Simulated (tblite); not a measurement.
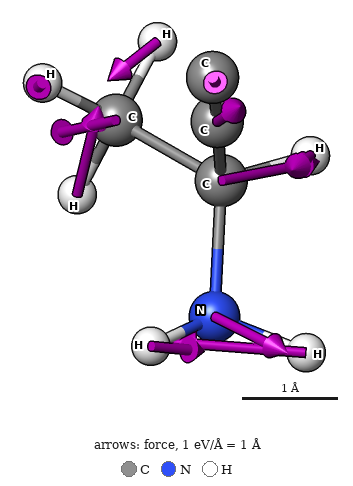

Starting geometry of C4H6N (multiplicity 2) with the computed forces as purple arrows. Style: ball-and-stick. Shown from a free direction.

Theory: GFN2-xTB geometry optimisation, gas phase (tblite). 

What follows when this structure is relaxed?

Answer. It isn't relaxed: the largest force vector, on a C atom, is 1.48 eV/Å. The final displacements have little in common with the starting forces (cosine between the two patterns 0.24). The largest move after the best rigid fit is that of an H atom, 0.64 Å. Largest moves by element: H 0.64 Å, C 0.37 Å, N 0.06 Å. Near-neighbour distances that change, for instance: C–H 1.129 → 1.088 Å, H–N 1.048 → 1.012 Å, C–C 1.466 → 1.489 Å, C–H 1.109 → 1.087 Å. Bond angles that change, for instance: C–C–H 104.3° → 110.4°, C–C–H 112.0° → 106.8°, C–N–H 108.5° → 113.0°. Among other motions, groups turn about C–C by about 35°, C–N by about 25°. The energy falls by 6.98 kcal/mol in 62 geometry steps.

Cost: the GFN2-xTB geometry optimisation behind this (11 atoms in its input) took 0.17 s of wall time on one thread of Arm Neoverse V2, with a peak memory of 0.18 GiB. The host was shared with other jobs.
